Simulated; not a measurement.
# YRh3Pb (element-swapped structure): how the settings move a single-point run

How sensitive is a single-point run of YRh3Pb (element-swapped structure) to its settings? A reference run comes first, then four runs with altered input.

Method: reference: DFT PBE, plane waves, PAW, scalar-relativistic, no spin polarisation.

## (1) The starting structure

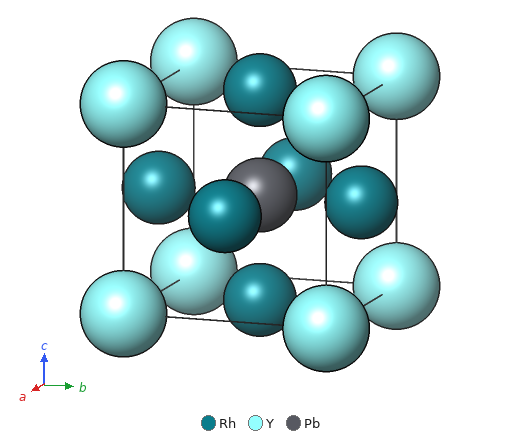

Start, viewed slightly off an axis; rhodium blue, yttrium teal, lead dark grey. Atoms on the faces are drawn again on the opposite ones.

As a file:

```cif
data_structure
_symmetry_space_group_name_H-M 'P 1'
_symmetry_Int_Tables_number 1
_cell_length_a 4.4873
_cell_length_b 4.4873
_cell_length_c 4.4873
_cell_angle_alpha 90.000
_cell_angle_beta 90.000
_cell_angle_gamma 90.000
_cell_volume 90.35
loop_
_atom_site_label
_atom_site_type_symbol
_atom_site_fract_x
_atom_site_fract_y
_atom_site_fract_z
_atom_site_occupancy
Rh1 Rh 0.00000 0.50000 0.50000 1
Rh2 Rh 0.50000 0.00000 0.50000 1
Rh3 Rh 0.50000 0.50000 0.00000 1
Y1 Y 0.00000 0.00000 0.00000 1
Pb1 Pb 0.50000 0.50000 0.50000 1
```

## (2) The reference run

input.yaml

```yaml
crystal:
  lattice:
    - [4.487261, 0.0, 0.0]
    - [0.0, 4.487261, 0.0]
    - [0.0, 0.0, 4.487261]
  atoms:
    - { symbol: Rh, position: [0.0, 0.5, 0.5] }
    - { symbol: Rh, position: [0.5, 0.0, 0.5] }
    - { symbol: Rh, position: [0.5, 0.5, 0.0] }
    - { symbol: "Y", position: [0.0, 0.0, 0.0] }
    - { symbol: Pb, position: [0.5, 0.5, 0.5] }
  symmetry: { tolerance: 0.0003 }
kpoints:
  mp_grid: { grid: [4, 4, 4], shift: [0, 0, 0] }
magnetization:
  spin_polarized: false
scf:
  occupations: { method: fermi_dirac, width: 0.0741 }
hamiltonian:
  pseudopotentials: { kind: paw }
  xc: pbe
basis:
  ecutwfc: 420
output:
  forces: true
  stress: true
  eigenvalues: true
  write_density: true
  write_potential: true
  elf: true
  volumetric_format: npy
```

Started as:

```sh
$ dft run input.yaml --threads 1 --pin off --max-ram 2560MiB --backend cpu --events-out ev --progress --plain --runs-dir out
```

Log, cut to the lines that bear on the results:

```text
Warning: RAYON_NUM_THREADS=1 ignored (pool sized by the plan → 1); use --threads N
[...]
Pseudopotentials: kind: paw
Pseudopotential: Rh, paw, valence charge 17, recommended cutoff 420 eV (normal), Rh.paw
Pseudopotential: Y, paw, valence charge 11, recommended cutoff 420 eV (normal), Y.paw
Pseudopotential: Pb, paw, valence charge 14, recommended cutoff 420 eV (normal), Pb.paw
Functional definition: PBE
[...]
Crystal: 5 atoms, lattice volume = 90.353 Å³
Basis set: ecut = 420 eV, 1791 PW (Γ), exchange–correlation on 60×60×60 points (8 copies of the dense FFT grid, shifted against one another)
Bands: 46, of which v1, the nominal top of the filled ones, is band 38 counted from 1 (37 counted from 0)
Symmetry: 48 space group operations
Space group: Pm-3m (ITA 221), of the structure as read, at distance tolerance 1.3e-3 Å
k-points: 10 of 64
[...]
SCF iter   1: F=—  HF=-34957.195908 eV  |F-HF|=—  |Δ(HF+E_count)|=         —  Δρ=1.09e-2  dr2=2.27e-2  ethr=1.77e-3  ⟨swp⟩=7.1  Hψ=1829  notcnv=0
[...]
SCF iter   6: F=-34957.187683 eV  HF=-34957.187683 eV  |F-HF|=1.30e-8  |Δ(HF+E_count)|=   3.64e-8  Δρ=8.88e-6  dr2=4.67e-8  ethr=1.32e-10  ⟨swp⟩=13.7  Hψ=3797  notcnv=0
[...]
SCF converged after 6 iterations
Free energy (F): -34957.187683 eV
[...]
E sigma→0 (E₀):  -34957.182689 eV
Entropy (-TS):   -0.009988 eV (-1.998 meV/atom)
Fermi energy:    17.264355 eV
[...]
--- Forces (eV/Å), atoms counted from 1 ---
  atom   1  Rh     0.00000000    -0.00000000     0.00000000
  atom   2  Rh    -0.00000000    -0.00000000     0.00000000
  atom   3  Rh    -0.00000000     0.00000000    -0.00000000
  atom   4  Y     -0.00000000    -0.00000000     0.00000000
  atom   5  Pb     0.00000000     0.00000000     0.00000000
[...]
--- Stress (GPa, compression-positive) ---
       53.001480       0.000000       0.000000
       -0.000000      53.001480       0.000000
        0.000000       0.000000      53.001480
  P = ⅓ Tr σ = 53.0015 GPa (530.015 kbar)
--- Band table (eV; the first three rows and the last of 10) ---
[...]
```

It took 4.3 s on 1 thread of Arm Neoverse V1, shared host; peak memory 0.37 GiB.

## (3) Again, with ecutwfc 350 eV

Changes to input.yaml since step 2:

```diff
@@ -22,3 +22,3 @@
 basis:
-  ecutwfc: 420
+  ecutwfc: "350 eV"
 output:
@@ -27,5 +27 @@
   eigenvalues: true
-  write_density: true
-  write_potential: true
-  elf: true
-  volumetric_format: npy
```

Started as:

```sh
$ dft run input.yaml --threads 1 --pin off --max-ram 2560MiB --backend cpu --events-out ev --progress --plain --runs-dir out
```

Log, cut to the lines that bear on the results:

```text
Warning: basis.ecutwfc = 350 eV is below the records' recommended 420 eV, and the density's cutoff is lower with it unless basis.ecutrho_ratio is high enough to keep the records' density cutoff: compare with a run at a higher cutoff
Warning: RAYON_NUM_THREADS=1 ignored (pool sized by the plan → 1); use --threads N
[...]
[... 5 set-up lines as earlier in the session ...]
[...]
Crystal: 5 atoms, lattice volume = 90.353 Å³
Basis set: ecut = 350 eV, 1357 PW (Γ), exchange–correlation on 60×60×60 points (8 copies of the dense FFT grid, shifted against one another)
Bands: 46, of which v1, the nominal top of the filled ones, is band 38 counted from 1 (37 counted from 0)
[... 2 set-up lines as earlier in the session ...]
k-points: 10 of 64
[...]
SCF iter   1: F=—  HF=-34957.160977 eV  |F-HF|=—  |Δ(HF+E_count)|=         —  Δρ=1.09e-2  dr2=2.27e-2  ethr=1.77e-3  ⟨swp⟩=7.1  Hψ=1764  notcnv=0  defer=1
[...]
SCF iter   6: F=-34957.152662 eV  HF=-34957.152662 eV  |F-HF|=1.34e-8  |Δ(HF+E_count)|=   1.00e-7  Δρ=1.00e-5  dr2=5.24e-8  ethr=1.32e-10  ⟨swp⟩=9.3  Hψ=2466  notcnv=0
[...]
SCF converged after 6 iterations
Free energy (F): -34957.152662 eV
[...]
E sigma→0 (E₀):  -34957.147658 eV
Entropy (-TS):   -0.010007 eV (-2.001 meV/atom)
Fermi energy:    17.265752 eV
[...]
--- Forces (eV/Å), atoms counted from 1 ---
  atom   1  Rh     0.00000000     0.00000000    -0.00000000
  atom   2  Rh     0.00000000    -0.00000000    -0.00000000
  atom   3  Rh    -0.00000000    -0.00000000     0.00000000
  atom   4  Y     -0.00000000     0.00000000     0.00000000
  atom   5  Pb     0.00000000     0.00000000     0.00000000
[...]
--- Stress (GPa, compression-positive) ---
       53.068736      -0.000000       0.000000
       -0.000000      53.068736       0.000000
        0.000000       0.000000      53.068736
  P = ⅓ Tr σ = 53.0687 GPa (530.687 kbar)
--- Band table (eV; the first three rows and the last of 10) ---
[...]
```

Run time: 2.8 s. Hardware: 1 thread of Arm Neoverse V1, shared host; peak memory 0.34 GiB.

Changing the cutoff moves the energy by +7.0 meV/atom. The lower cutoff gives the higher energy: the smaller basis describes the state less well. The log warns that the cutoff is under what these potentials recommend, so the shift is basis error. These settings are too coarse to quote as the system's properties.

## (4) Variant: xc lda

Changes to input.yaml since step 2:

```diff
@@ -20,3 +20,3 @@
   pseudopotentials: { kind: paw }
-  xc: pbe
+  xc: lda
 basis:
```

Started as:

```sh
$ dft run input.yaml --threads 1 --pin off --max-ram 2560MiB --backend cpu --events-out ev --progress --plain --runs-dir out
```

Log, cut to the lines that bear on the results:

```text
Warning: RAYON_NUM_THREADS=1 ignored (pool sized by the plan → 1); use --threads N
[...]
[... 4 set-up lines as earlier in the session ...]
Functional definition: SPW92
[...]
Crystal: 5 atoms, lattice volume = 90.353 Å³
Basis set: ecut = 420 eV, 1791 PW (Γ)
Bands: 46, of which v1, the nominal top of the filled ones, is band 38 counted from 1 (37 counted from 0)
[... 2 set-up lines as earlier in the session ...]
k-points: 10 of 64
[...]
SCF iter   1: F=—  HF=-34178.086317 eV  |F-HF|=—  |Δ(HF+E_count)|=         —  Δρ=1.53e-2  dr2=1.45e-1  ethr=1.77e-3  ⟨swp⟩=7.0  Hψ=1833  notcnv=0
[...]
SCF iter   7: F=-34178.052213 eV  HF=-34178.052213 eV  |F-HF|=1.88e-9  |Δ(HF+E_count)|=   3.75e-8  Δρ=3.87e-6  dr2=7.52e-9  ethr=1.32e-10  ⟨swp⟩=14.3  Hψ=3408  notcnv=0
[...]
SCF converged after 7 iterations
Free energy (F): -34178.052213 eV
[...]
E sigma→0 (E₀):  -34178.046869 eV
Entropy (-TS):   -0.010689 eV (-2.138 meV/atom)
Fermi energy:    16.927603 eV
[...]
--- Forces (eV/Å), atoms counted from 1 ---
  atom   1  Rh     0.00000000     0.00000000    -0.00000000
  atom   2  Rh    -0.00000000    -0.00000000     0.00000000
  atom   3  Rh     0.00000000     0.00000000    -0.00000000
  atom   4  Y      0.00000000    -0.00000000    -0.00000000
  atom   5  Pb     0.00000000     0.00000000     0.00000000
[...]
--- Stress (GPa, compression-positive) ---
       41.573511       0.000000       0.000000
       -0.000000      41.573511      -0.000000
        0.000000      -0.000000      41.573511
  P = ⅓ Tr σ = 41.5735 GPa (415.735 kbar)
--- Band table (eV; the first three rows and the last of 10) ---
[...]
```

It took 4.2 s on 1 thread of Arm Neoverse V1, shared host; peak memory 0.36 GiB.

A change of functional puts the total energy on another scale; the pressure goes from 53.0 to 41.6 GPa. At this fixed cell a lower pressure means that this functional prefers a smaller volume than the reference.

## (5) A run with other settings

Changes to input.yaml since step 2:

```diff
@@ -13,3 +13,3 @@
 kpoints:
-  mp_grid: { grid: [4, 4, 4], shift: [0, 0, 0] }
+  mp_grid: { grid: [1, 1, 1], shift: [0, 0, 0] }
 magnetization:
@@ -17,3 +17,3 @@
 scf:
-  occupations: { method: fermi_dirac, width: 0.0741 }
+  occupations: { method: gaussian, width: 0.2 }
 hamiltonian:
@@ -21,2 +21,3 @@
   xc: pbe
+  dispersion: d3bj
 basis:
@@ -27,5 +28 @@
   eigenvalues: true
-  write_density: true
-  write_potential: true
-  elf: true
-  volumetric_format: npy
```

Started as:

```sh
$ dft run input.yaml --threads 1 --pin off --max-ram 2560MiB --backend cpu --events-out ev --progress --plain --runs-dir out
```

Log, cut to the lines that bear on the results:

```text
Warning: RAYON_NUM_THREADS=1 ignored (pool sized by the plan → 1); use --threads N
[...]
[... 5 set-up lines as earlier in the session ...]
[...]
Crystal: 5 atoms, lattice volume = 90.353 Å³
Basis set: ecut = 420 eV, 1791 PW (Γ), exchange–correlation on 60×60×60 points (8 copies of the dense FFT grid, shifted against one another)
Bands: 46, of which v1, the nominal top of the filled ones, is band 38 counted from 1 (37 counted from 0)
[... 2 set-up lines as earlier in the session ...]
k-points: 1
[...]
SCF iter   1: F=—  HF=-34948.316119 eV  |F-HF|=—  |Δ(HF+E_count)|=         —  Δρ=1.09e-1  dr2=4.32e0  ethr=1.77e-3  ⟨swp⟩=6.0  Hψ=159  notcnv=0
[...]
SCF iter  10: F=-34947.754438 eV  HF=-34947.754438 eV  |F-HF|=4.50e-8  |Δ(HF+E_count)|=   1.79e-6  Δρ=7.91e-6  dr2=6.58e-8  ethr=1.32e-10  ⟨swp⟩=10.0  Hψ=238  notcnv=0
[...]
SCF converged after 10 iterations
Free energy (F): -34947.754438 eV
[...]
E sigma→0 (E₀):  -34947.417952 eV
Entropy (-TS):   -0.672970 eV (-134.594 meV/atom)
Fermi energy:    16.690690 eV
[...]
--- Forces (eV/Å), atoms counted from 1 ---
  atom   1  Rh     0.00000000     0.00000000    -0.00000000
  atom   2  Rh     0.00000000     0.00000000     0.00000000
  atom   3  Rh     0.00000000     0.00000000     0.00000000
  atom   4  Y      0.00000000     0.00000000    -0.00000000
  atom   5  Pb     0.00000000    -0.00000000     0.00000000
[...]
--- Stress (GPa, compression-positive) ---
       71.828586       0.000000       0.000000
        0.000000      71.828586       0.000000
        0.000000       0.000000      71.828586
  P = ⅓ Tr σ = 71.8286 GPa (718.286 kbar)
--- Band table (eV) ---
[...]
```

Run time: 1.1 s. Hardware: 1 thread of Arm Neoverse V1, shared host; peak memory 0.3 GiB.

## (6) Can this result be trusted?

The program finished normally. It gives a pressure of 72 GPa, far from the sound run.

The suspect setting: kpoints.mp_grid.grid is [1, 1, 1]. One k-point can't sample the Brillouin zone of so small a cell.

To undo it: set kpoints.mp_grid.grid to [4, 4, 4].

Changing the k-point mesh, smearing and dispersion term moves the energy by +1.95 eV/atom (σ→0 values), and the pressure goes from 53.0 to 71.8 GPa. The dispersion term itself accounts for -552.0 meV/atom of it.

## (7) Again, with starting moments, spin_polarized true, eigensolver.kind davidson, xc_grid 4

input.yaml

```yaml
crystal:
  lattice:
    - [4.487261, 0.0, 0.0]
    - [0.0, 4.487261, 0.0]
    - [0.0, 0.0, 4.487261]
  atoms:
    - { symbol: Rh, position: [0.0, 0.5, 0.5], spin: 1.0 }
    - { symbol: Rh, position: [0.5, 0.0, 0.5], spin: 1.0 }
    - { symbol: Rh, position: [0.5, 0.5, 0.0], spin: 2.0 }
    - { symbol: "Y", position: [0.0, 0.0, 0.0], spin: 2.0 }
    - { symbol: Pb, position: [0.5, 0.5, 0.5], spin: 3.0 }
  symmetry: { tolerance: 0.0003 }
kpoints:
  mp_grid: { grid: [4, 4, 4], shift: [0, 0, 0] }
magnetization:
  spin_polarized: true
scf:
  occupations: { method: fermi_dirac, width: 0.0741 }
  eigensolver: { kind: davidson }
hamiltonian:
  pseudopotentials: { kind: paw }
  xc: pbe
basis:
  ecutwfc: 420
  xc_grid: 4
output:
  forces: true
  stress: true
  eigenvalues: true
```

Started as:

```sh
$ dft run input.yaml --threads 1 --pin off --max-ram 2560MiB --backend cpu --events-out ev --progress --plain --runs-dir out
```

Log, cut to the lines that bear on the results:

```text
Warning: where an SCF of this run starts from atoms to list the orders of its open shells, Y (site 3, from 0) starts with 1.00 μB on its 4d shell, in the place of the 2.00 μB that the deck gives it: its open shells can hold no more by Hund's first rule. To start from spheres of the given [...]
Warning: RAYON_NUM_THREADS=1 ignored (pool sized by the plan → 1); use --threads N
[...]
[... 5 set-up lines as earlier in the session ...]
[...]
Crystal: 5 atoms, lattice volume = 90.353 Å³
Basis set: ecut = 420 eV, 1791 PW (Γ), exchange–correlation on 120×120×120 points (64 copies of the dense FFT grid, shifted against one another)
Bands: 51, of which v1, the nominal top of the filled ones, is band 38 counted from 1 (37 counted from 0)
Symmetry: 16 space group operations
Space group: P4/mmm (ITA 123), of the structure as read, at distance tolerance 1.3e-3 Å
[...]
WARN: the starting moments were not kept: the SCF closed with an absolute magnetisation of 1.0e-5 μB, where they sum to 9 μB in size (5 sites). That is at most 0.1 of that sum. Measured as dr2_m measures the in/out step, that magnetisation stands 8.2e-12 eV from none, at or under the [...]
SCF converged after 11 iterations
Magnetization: -0.0000 μB (38.0000 up, 38.0000 down)
Absolute magnetization: 0.0000 μB (∫|ρ↑−ρ↓|, with the PAW one-centre terms)
Spin contamination: 0.0000 ħ² per cell (⟨S²⟩ above its minimum at these occupations)
Per-site moments (μB) at R_I (Å): [(1.7324790967524263e-6, 0.9254975812500001), (1.7324790970447043e-6, 0.9254975812500001), (1.4165400993161072e-6, 0.9254975812500001), (-1.2878764331775626e-6, 1.3088512313472456), (-5.993480655496523e-8, 0.9254975812500001)]
Free energy (F): -34957.187683 eV
[...]
E sigma→0 (E₀):  -34957.182689 eV
Entropy (-TS):   -0.009988 eV (-1.998 meV/atom)
Fermi energy:    17.264383 eV
[...]
--- Forces (eV/Å), atoms counted from 1 ---
  atom   1  Rh     0.00000000    -0.00000000     0.00000000
  atom   2  Rh     0.00000000     0.00000000     0.00000000
  atom   3  Rh     0.00000000     0.00000000     0.00000000
  atom   4  Y     -0.00000000    -0.00000000     0.00000000
  atom   5  Pb     0.00000000     0.00000000     0.00000000
[...]
--- Stress (GPa, compression-positive) ---
       53.001678       0.000000       0.000000
        0.000000      53.001678       0.000000
        0.000000       0.000000      53.001501
  P = ⅓ Tr σ = 53.0016 GPa (530.016 kbar)
--- Band table (eV; the first three rows and the last of 36) ---
[...]
```

It took 20 s on 1 thread of Arm Neoverse V1, shared host; peak memory 0.52 GiB.

With the changed spin polarisation, solver and numerical grids the energy stays within 0.5 meV/atom: no moment survives, so both runs end on the same non-magnetic state.

## (8) All runs together

```tsv
run	ending	energy change	pressure (GPa)	gap (eV)	force (eV/Å)	cycles	time
reference	converged	0	53.0	0.00	0.00	6	4.3 s
1: ecutwfc 350 eV	converged	+7.0 meV/atom	53.1	0.00	0.00	6	2.8 s
2: xc lda	converged	not comparable	41.6	0.00	0.00	7	4.2 s
3: mp_grid.grid [1, 1, 1], occupations.method gaussian, occupations.width 0.2, dispersion d3bj	converged	+1.95 eV/atom (σ→0) (with the dispersion term)	71.8	0.00	0.00	10	1.1 s
4: starting moments, spin_polarized true, eigensolver.kind davidson, xc_grid 4	converged	0.0 meV/atom	53.0	0.00	0.00	11	20 s
```

Times don't compare one to one where runs were asked for different outputs or read a saved state (see the inputs); cycles may leave out searches for a lower state.

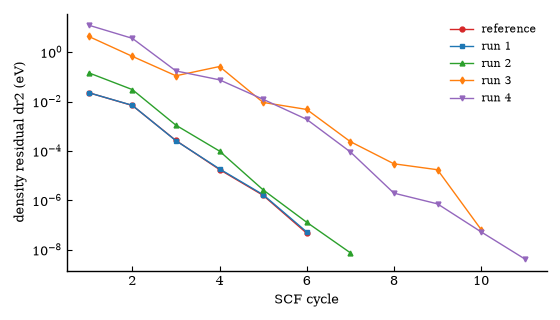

Residual by cycle in the longest SCF loop of each run; runs are numbered as in the table.

Of the converged runs whose energies compare with the reference's, «ecutwfc 350 eV» moves the energy most (+7.0 meV/atom). The pressure spans 41.6 to 53.0 GPa over the reference and the converged variants that are taken as comparable (the table has all). Run 1 ran under the cutoff that the potentials recommend, as the log warns, so basis error is mixed into its values. The cell is not at rest: the sound run finds 53 GPa, so these are no properties of the crystal at its own volume. 

Caveats on the reference run: its mesh is coarse for a cell with so small a gap or none; the structure is made up and not relaxed.
